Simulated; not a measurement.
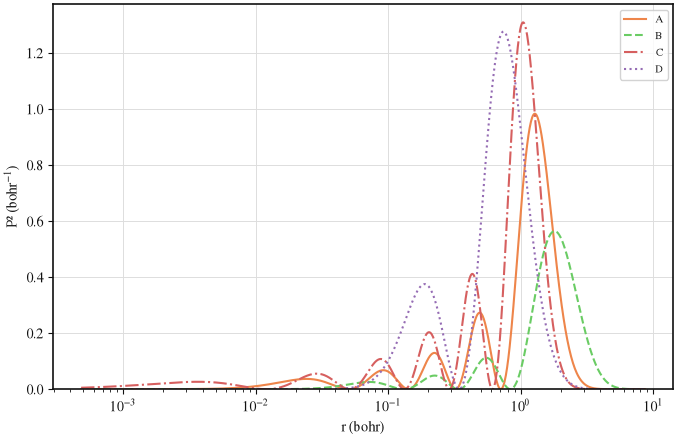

Rf with charge +2.5 in the configuration [Rn] 5f14 6d0.5 7s1. Level of theory: scalar-relativistic Kohn-Sham, PBE, spin-unpolarised, spherical densities, point nucleus. Computed with the in-house radial solver.

The plot shows the radial probability densities P² of 6d, 6s, 5f and 6p.

**Which curve belongs to which orbital?**

A is 6p; B is 6d; C is 6s; D is 5f. 5f: outer maximum at 0.741 bohr, ⟨r⟩ = 0.936 bohr, 1 node, eigenvalue −40.0 eV; 6s: outer maximum at 1.04 bohr, ⟨r⟩ = 1.14 bohr, 5 nodes, eigenvalue −100.3 eV; 6p: outer maximum at 1.28 bohr, ⟨r⟩ = 1.44 bohr, 4 nodes, eigenvalue −55.6 eV; 6d: outer maximum at 1.80 bohr, ⟨r⟩ = 2.20 bohr, 3 nodes, eigenvalue −21.8 eV.

Time and hardware: the run behind this needed 0.17 s of wall time on one thread (processor not recorded).
